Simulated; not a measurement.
# Zr3SbC antiperovskite: lattice stability ahead of a resistivity run, part 2 of 3

The plan: relax Zr3SbC antiperovskite, check its phonons, and, if the lattice is stable, compute its Eliashberg function and ρ(T).

DFT PBE, scalar-relativistic, plane waves, PAW; PAW set soft_1.

So far. Step 2 (Rough relaxation): The largest force is now zero by symmetry and the largest stress component 0.12 GPa. Step 3 (Relaxation): The largest force is now zero by symmetry and the largest stress component 9.0e-5 GPa, small enough for phonons. The relaxed cell has a = 4.568 Å (conventional setting).

The structure was built from a prototype and need not be the compound's stable phase.

### Step 4. Lattice stability: q 2×2×2, k 4×4×4

Before any scattering is computed, the phonons show whether the structure is a minimum.

Contents of input.yaml:

```yaml
crystal:
  lattice:
    - [4.567898335, 0.0, 0.0]
    - [0.0, 4.567898335, 0.0]
    - [0.0, 0.0, 4.567898335]
  atoms:
    - { symbol: Sb, position: [0.0, 0.0, 0.0] }
    - { symbol: Zr, position: [0.5, 0.5, 0.0] }
    - { symbol: Zr, position: [0.5, 0.0, 0.5] }
    - { symbol: Zr, position: [0.0, 0.5, 0.5] }
    - { symbol: C, position: [0.5, 0.5, 0.5] }
kpoints:
  mp_grid: { grid: [4, 4, 4] }
hamiltonian:
  xc: pbe
  pseudopotentials: { kind: paw, paw: { folder: soft_1 } }
scf:
  occupations: { method: methfessel_paxton, width: 0.2 }
output:
  eigenvalues: true
phonons:
  method: dfpt
  qmesh: [2, 2, 2]
  temperatures: { t_max: 1000, t_step: 50 }
  qpath:
    path:
      - [[0.0, 0.0, 0.0], [0.0, 0.5, 0.0], [0.5, 0.5, 0.0], [0.0, 0.0, 0.0], [0.5, 0.5, 0.5], [0.0, 0.5, 0.0]]
      - [[0.5, 0.5, 0.5], [0.5, 0.5, 0.0]]
    npoints: 10
```

Run with:

```bash
> dft run input.yaml --threads 8 --pin off --max-ram 20480MiB --backend cpu --events-out ev --progress --plain --runs-dir out
```

Numbers of over 12 decimals in the logs are rounded to 6 here.

Log:

```text
[...]
Crystal: 5 atoms, lattice volume = 95.312 Å³
Basis set: ecut = 420 eV, 1863 PW (Γ), exchange–correlation on 64×64×64 points (8 copies of the dense FFT grid, shifted against one another)
Bands: 33, of which v1, the nominal top of the filled ones, is band 28 counted from 1 (27 counted from 0)
Symmetry: 48 space group operations
k-points: 10 of 64
[...]
SCF iter   1: F=—  HF=-19293.520755 eV  |F-HF|=—  |Δ(HF+E_count)|=         —  Δρ=7.20e-2  dr2=1.58e1  ethr=3.10e-3  ⟨swp⟩=5.1  Hψ=1285  notcnv=0
[...]
SCF iter  11: F=-19289.542914 eV  HF=-19289.542914 eV  |F-HF|=3.64e-12  |Δ(HF+E_count)|=  7.28e-12  S|Δr|=    0.00e0  Δρ=4.49e-8  dr2=1.88e-12  ethr=1.00e-12  ⟨swp⟩=6.6  Hψ=1559  notcnv=0
[...]
SCF 1 converged in 11 iterations: F = -19289.542914 eV  dr2 = 1.88e-12
[...]
phonons: the bands overlap, so this run is a metal and interpolates without the dipole-dipole term. If the crystal is really an insulator or semiconductor, its LO-TO splitting is missing
NSCF: frozen V_eff on 10 k-points
[...]
DFPT response loops at q = (0, 0, 0) (fractional): preconditioner auto → Kerker (q_TF=auto, 2.489 Å⁻¹) (partly filled bands, converged f_vac=0.000); β = 1.00, the filter's whole step (`scf.mixing.beta` (0.50) is not read by the response loops under this deck's `scf.mixing.preconditioner`; to damp them name `kerker` or `kerker_dos`, under which they read `scf.mixing.beta`, and type it under 1.00, their step now; both keys bind the ground state too); Broyden in place of MSR1
[...]
SCF converged after 11 iterations
Stability not checked: this state was not tested for a lower state beside it, because cold or Methfessel-Paxton smearing, or corrected tetrahedra, fill the levels in a way that the test cannot read (fill_not_monotonic; see scf.lower_state_search)
Free energy (F): -19289.542914 eV
[...]
Internal energy: -19289.505353 eV  (E = F + TS)
E sigma→0 (E₀):  -19289.533524 eV
Entropy (-TS):   -0.037561 eV (-7.512 meV/atom)
Fermi energy:    15.024041 eV
[...]
--- Band table (eV; the first three rows and the last of 10) ---
  k-point 0: bands = [... 24 lower, 12.8567, 12.8567, 12.8567, 14.4100, 14.4100, 14.4100, 15.9577, 16.4884, ... 1 higher]
  k-point 1: bands = [... 24 lower, 12.6531, 13.0227, 13.0716, 13.9795, 15.3470, 15.3470, 15.9538, 16.9265, ... 1 higher]
  k-point 2: bands = [... 24 lower, 12.4966, 13.3654, 13.9263, 15.1201, 15.3817, 16.0247, 16.2212, 16.2212, ... 1 higher]
  k-point 9: bands = [... 24 lower, 11.5793, 14.5821, 14.5821, 14.5821, 15.1874, 15.1874, 15.1874, 16.5244, ... 1 higher]
--- Phonons (Γ-DFPT): 4 representative perturbations + reference (Σ response iterations 13) ---
  ASR residual: 2.141e-5 → 0.000e0 eV/Å²; symmetrization residual: 2.919e-6 eV/Å²
  ASR residual per site (eV/Å²): 1.06e-5 7.80e-6 7.80e-6 7.80e-6 2.14e-5
  Γ frequencies (cm⁻¹): 0.00 0.00 0.00 79.66 79.66 79.66 154.48 154.48 154.48 157.00 157.00 157.00 490.62 490.62 490.62
--- Phonons (arbitrary-q DFPT): 4 irreducible q on the 2×2×2 mesh ---
  q = [0.0000, 0.0000, 0.0000] (star 1, of the zone-centre solve; hermiticity 3.37e-7, symmetrization 2.01e-12): -0.00 0.00 0.00 79.66 79.66 79.66 154.48 154.48 154.48 157.00 157.00 157.00 490.62 490.62 490.62
  q = [0.0000, 0.0000, -0.5000] (star 3, 9 solved perturbations in 216 linear systems a pass and spin channel, the states on 27 of 64 k-point pairs; hermiticity 4.58e-7, symmetrization 1.60e-7): -121.35 -113.47 10.74 10.74 42.69 42.69 88.56 88.56 93.79 110.54 110.54 204.71 432.05 468.28 468.28
[...]
sum rule: each row above includes the acoustic sum rule's correction from the zone centre's row sums; it moved no ω² by more than (0.70 cm⁻¹)²
  mesh force constants: q→R imaginary residual 5.24e-18; ASR residual 2.141e-5 → 0.000e0 eV/Å²; symmetrization residual 1.066e-14 eV/Å²
  interpolated dispersion: 62 rows × 15 modes
  density of states and harmonic sums: on the 14×14×14 q-mesh, interpolated from the force constants of a 2×2×2 supercell (no non-analytic term)
  largest difference from the sums on the solved wave vectors: F 1.01e-1 eV, S 1.11e-4 and C_V 1.26e-5 eV/K
  zero-point energy: 0.141990 eV/cell   skipped modes (ω ≤ 0): 354, of them read as no rigid motion or as one in doubt: 351 (2.929e0 modes/cell left out, lowest -126.12 cm⁻¹)   left out of the sums: 1.95e-1 of the cell's modes: C_V's classical limit lies that fraction below 3 k_B per atom; for a crystal, a wire or a layer, F and S can be off by more, and a phonons.interpolated_qmesh denser along its periods is the remedy for the sampling
```

It took 71 s on 8 threads of Arm Neoverse N1, shared host; peak memory 0.77 GiB; 8.3 min of CPU time.

Numbers from this step:

* share of imaginary modes in the plain interpolation between solved wavevectors: 0.1943
* highest frequency, solved or plainly interpolated: 490.6 cm⁻¹

Solved on the 2×2×2 mesh alone; all other wavevectors are interpolated. The phonon branches at the labelled points (cm⁻¹):

| point | branch 1 | branch 2 | branch 3 | branch 4 | branch 12 | branch 13 | branch 14 | branch 15 |
| --- | --- | --- | --- | --- | --- | --- | --- | --- |
| Γ | 0 | 0 | 0 | 80 | 157 | 491 | 491 | 491 |
| X | -121 | -114 | 11 | 11 | 205 | 432 | 468 | 468 |
| M | -126 | -83 | -83 | -45 | 220 | 416 | 416 | 449 |
| Γ | 0 | 0 | 0 | 80 | 157 | 491 | 491 | 491 |
| R | -101 | -101 | -101 | 66 | 262 | 428 | 428 | 428 |
| X | -121 | -114 | 11 | 11 | 205 | 432 | 468 | 468 |
| jump to R | -101 | -101 | -101 | 66 | 262 | 428 | 428 | 428 |
| M | -126 | -83 | -83 | -45 | 220 | 416 | 416 | 449 |

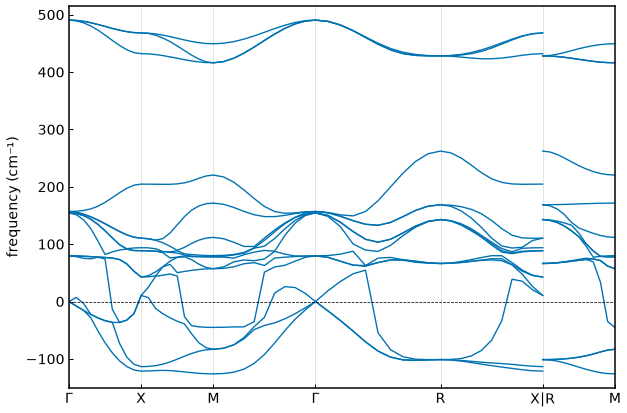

Phonon branches along the path.

Lowest modes at the softest wavevector of the mesh. Modes at q = (0.500, 0.500, 0.000), with each element's share of the kinetic energy (negative means imaginary):

| mode | frequency (cm⁻¹) | Sb % | Zr % | C % |
| --- | --- | --- | --- | --- |
| 1 | -126.1 | 0 | 100 | 0 |
| 2 | -83.2 | 2 | 96 | 2 |
| 3 | -83.2 | 2 | 96 | 2 |
| 4 | -45.1 | 0 | 83 | 17 |
| 5 | 57.2 | 0 | 100 | 0 |
| 6 | 57.2 | 0 | 100 | 0 |

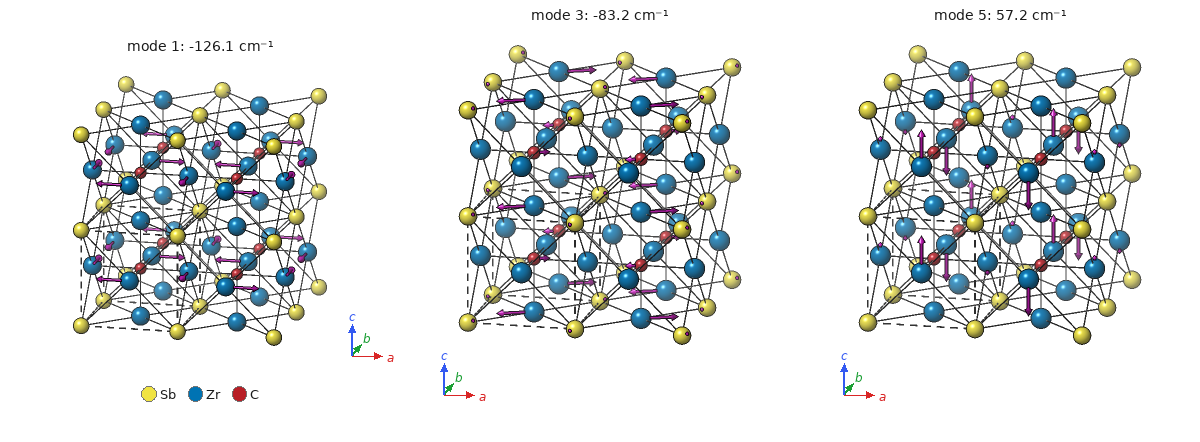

Displacement patterns of modes 1, 3 and 5 at q = (0.500, 0.500, 0.000); arrows are exaggerated. 2×2×2 cells are drawn. Some periodic images of atoms are drawn too.

Among the solved wavevectors the lowest mode, translations apart, is -126 cm⁻¹, imaginary.

### Step 5. Phonons: q 2×2×2, k 6×6×6

An imaginary mode on so few k-points may come from the sampling, so the phonons are repeated with another k mesh.

Edit input.yaml of step 4 so:

```diff
@@ -12,3 +12,3 @@
 kpoints:
-  mp_grid: { grid: [4, 4, 4] }
+  mp_grid: { grid: [6, 6, 6] }
 hamiltonian:
```

The mesh is denser.

Log:

```text
[...]
Crystal: 5 atoms, lattice volume = 95.312 Å³
Basis set: ecut = 420 eV, 1863 PW (Γ), exchange–correlation on 64×64×64 points (8 copies of the dense FFT grid, shifted against one another)
Bands: 33, of which v1, the nominal top of the filled ones, is band 28 counted from 1 (27 counted from 0)
Symmetry: 48 space group operations
k-points: 20 of 216
[...]
SCF iter   1: F=—  HF=-19293.584714 eV  |F-HF|=—  |Δ(HF+E_count)|=         —  Δρ=7.26e-2  dr2=1.60e1  ethr=3.10e-3  ⟨swp⟩=5.2  Hψ=2584  notcnv=0
[...]
SCF iter  12: F=-19289.579032 eV  HF=-19289.579032 eV  |F-HF|=0.00e0  |Δ(HF+E_count)|=  3.64e-12  S|Δr|=    0.00e0  Δρ=1.80e-8  dr2=3.29e-13  ethr=1.00e-12  ⟨swp⟩=5.6  Hψ=2808  notcnv=0
SCF 1 converged in 12 iterations: F = -19289.579032 eV  dr2 = 3.29e-13
[...]
SCF converged after 12 iterations
[...]
Free energy (F): -19289.579032 eV
[...]
Internal energy: -19289.567905 eV  (E = F + TS)
E sigma→0 (E₀):  -19289.576250 eV
Entropy (-TS):   -0.011127 eV (-2.225 meV/atom)
Fermi energy:    14.976665 eV
[...]
--- Band table (eV; the first three rows and the last of 20) ---
  k-point 0: bands = [... 24 lower, 12.8529, 12.8529, 12.8529, 14.4542, 14.4542, 14.4542, 15.9570, 16.4737, ... 1 higher]
  k-point 1: bands = [... 24 lower, 12.7648, 12.9373, 12.9539, 13.7335, 14.9400, 14.9400, 16.2073, 16.7252, ... 1 higher]
  k-point 2: bands = [... 24 lower, 12.6017, 13.2011, 13.3885, 14.3816, 15.6639, 15.7796, 15.7796, 16.7141, ... 1 higher]
  k-point 19: bands = [... 24 lower, 11.5791, 14.5841, 14.5841, 14.5841, 15.1738, 15.1738, 15.1738, 16.5140, ... 1 higher]
[...]
ASR residual: 2.711e-5 → 0.000e0 eV/Å²; symmetrization residual: 2.708e-6 eV/Å²
  ASR residual per site (eV/Å²): 2.33e-6 7.91e-6 7.91e-6 7.91e-6 2.71e-5
[...]
--- Phonons (arbitrary-q DFPT): 4 irreducible q on the 2×2×2 mesh ---
[...]
interpolated dispersion: 62 rows × 15 modes
[...]
```

It took 2.3 min on 8 threads; peak memory 0.99 GiB; 17 min of CPU time.

Numbers from this step:

```yaml
share_of_imaginary_modes_in_the_plain_interpolation_between_solved_wavevectors: 0.1688
highest_frequency_solved_or_plainly_interpolated: 503.3 cm⁻¹
```

Solved on the 2×2×2 mesh alone; all other wavevectors are interpolated. The phonon branches at the labelled points (cm⁻¹):

| point | branch 1 | branch 2 | branch 3 | branch 4 | branch 12 | branch 13 | branch 14 | branch 15 |
| --- | --- | --- | --- | --- | --- | --- | --- | --- |
| Γ | 0 | 0 | 0 | 91 | 155 | 503 | 503 | 503 |
| X | -117 | -52 | 54 | 54 | 210 | 420 | 480 | 480 |
| M | -111 | -78 | -78 | -38 | 231 | 361 | 411 | 411 |
| Γ | 0 | 0 | 0 | 91 | 155 | 503 | 503 | 503 |
| R | -101 | -101 | -101 | 81 | 266 | 443 | 443 | 443 |
| X | -117 | -52 | 54 | 54 | 210 | 420 | 480 | 480 |
| jump to R | -101 | -101 | -101 | 81 | 266 | 443 | 443 | 443 |
| M | -111 | -78 | -78 | -38 | 231 | 361 | 411 | 411 |

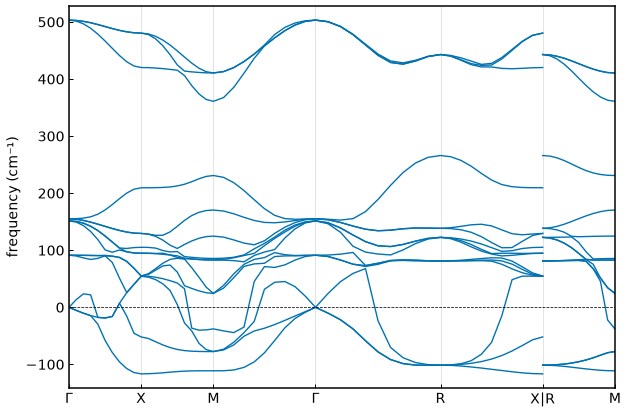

Phonon branches along the path.

Lowest modes at the softest wavevector of the mesh. Modes at q = (0.000, 0.000, 0.500), with each element's share of the kinetic energy (negative means imaginary):

| mode | frequency (cm⁻¹) | Sb % | Zr % | C % |
| --- | --- | --- | --- | --- |
| 1 | -116.6 | 0 | 97 | 3 |
| 2 | -51.9 | 0 | 100 | 0 |
| 3 | 54.4 | 0 | 92 | 8 |
| 4 | 54.4 | 0 | 92 | 8 |
| 5 | 54.9 | 3 | 97 | 0 |
| 6 | 54.9 | 3 | 97 | 0 |

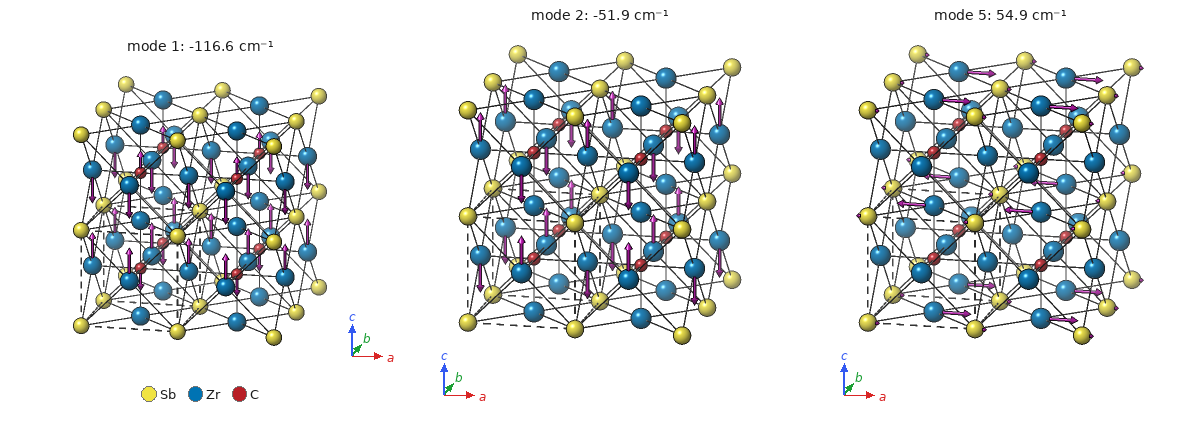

Displacement patterns of modes 1, 2 and 5 at q = (0.000, 0.000, 0.500); arrows are exaggerated. 2×2×2 cells are drawn. Some periodic images of atoms are drawn too.

The modes has structure finer than the step of the table below, so its rows give means over 25 cm⁻¹, whole bins alone (the curve runs from -125 to 528 cm⁻¹). Peaks (cm⁻¹: height): C 425.6: 0.0613; Sb 84.4: 0.127; Zr -104.6: 0.0456, 109.1: 0.0723, 211.9: 0.0182.

Phonopy on the run's constants, 13x13x13 mesh, Gaussian sigma 4.7 cm⁻¹. Table of modes by wavenumber; means over each step; values in 1/cm⁻¹/cell:

| wavenumber (cm⁻¹) | C | Sb | Zr |
| --- | --- | --- | --- |
| -100 | 3.1e-4 | 2.8e-5 | 0.0366 |
| -75 | 2.1e-4 | 9.1e-5 | 0.0275 |
| -50 | 2.4e-4 | 3.1e-4 | 0.0170 |
| -25 | 3.3e-4 | 0.00125 | 0.0107 |
| 0 | 1.1e-4 | 3.1e-4 | 0.00339 |
| 25 | 4.7e-4 | 8.9e-4 | 0.0130 |
| 50 | 5.2e-4 | 0.00190 | 0.0206 |
| 75 | 0.00192 | 0.0574 | 0.0395 |
| 100 | 0.00144 | 0.0491 | 0.0582 |
| 125 | 0.00212 | 0.00460 | 0.0487 |
| 150 | 0.00204 | 0.00361 | 0.0311 |
| 175 | 7.8e-4 | 2.6e-4 | 0.00890 |
| 200 | 6.9e-4 | 4.3e-5 | 0.0130 |
| 225 | 4.2e-4 | 2.1e-5 | 0.0116 |
| 250 | 8.4e-5 | 6.2e-7 | 0.00338 |
| 275 | 1.9e-6 | 0 | 2.4e-4 |
| 300 | 0 | 0 | 0 |
| 325 | 0 | 0 | 0 |
| 350 | 9.8e-5 | 0 | 2.0e-5 |
| 375 | 0.00192 | 0 | 3.6e-4 |
| 400 | 0.00774 | 2.1e-5 | 8.6e-4 |
| 425 | 0.0492 | 2.0e-4 | 0.00317 |
| 450 | 0.0256 | 6.8e-5 | 0.00320 |
| 475 | 0.0185 | 3.4e-5 | 0.00294 |
| 500 | 0.00511 | 1.5e-5 | 8.7e-4 |

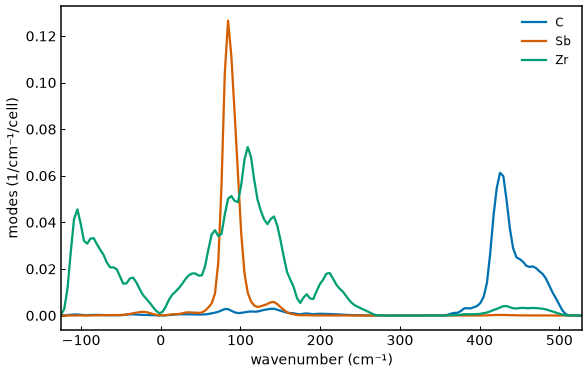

Modes, plotted against wavenumber.

No LO-TO term; unit eigenvectors of the mass-weighted matrix. Modes at Γ, with each element's share of the kinetic energy:

| mode | frequency (cm⁻¹) | symmetry | Sb % | Zr % | C % |
| --- | --- | --- | --- | --- | --- |
| 1 | 0.0 | T1u | 30 | 67 | 3 |
| 2 | 0.0 | T1u | 30 | 67 | 3 |
| 3 | 0.0 | T1u | 30 | 67 | 3 |
| 4 | 91.3 | T1u | 51 | 47 | 2 |
| 5 | 91.3 | T1u | 51 | 47 | 2 |
| 6 | 91.3 | T1u | 51 | 47 | 2 |
| 7 | 151.5 | T2u | 0 | 100 | 0 |
| 8 | 151.5 | T2u | 0 | 100 | 0 |
| 9 | 151.5 | T2u | 0 | 100 | 0 |
| 10 | 155.2 | T1u | 19 | 71 | 10 |
| 11 | 155.2 | T1u | 19 | 71 | 10 |
| 12 | 155.2 | T1u | 19 | 71 | 10 |
| 13 | 503.3 | T1u | 0 | 15 | 85 |
| 14 | 503.3 | T1u | 0 | 15 | 85 |
| 15 | 503.3 | T1u | 0 | 15 | 85 |

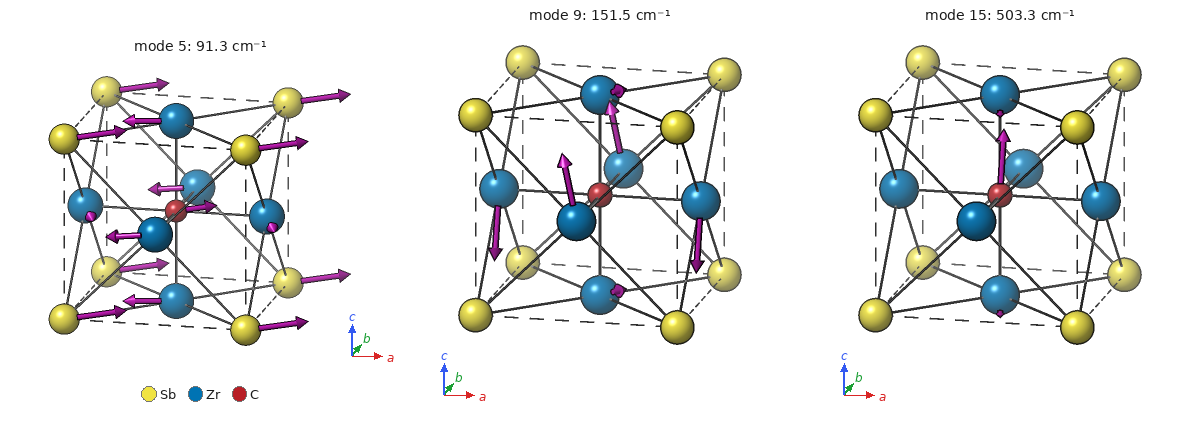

Displacement patterns of modes 5, 9 and 15 at Γ; arrows are exaggerated. Some periodic images of atoms are drawn too.

Among the solved wavevectors the lowest mode, translations apart, is -117 cm⁻¹, imaginary.

(Continued in part 3 of 3.)

[Logs are printed without paths, hosts, clocks, repeated set-up lines and the standing remarks that a program may print on its own settings, such as how far it seeks lower states.]

[Hosts, paths, dates, database ids (printed as entryN), source tags and the programs' standing remarks are cut or masked in the printed files.]
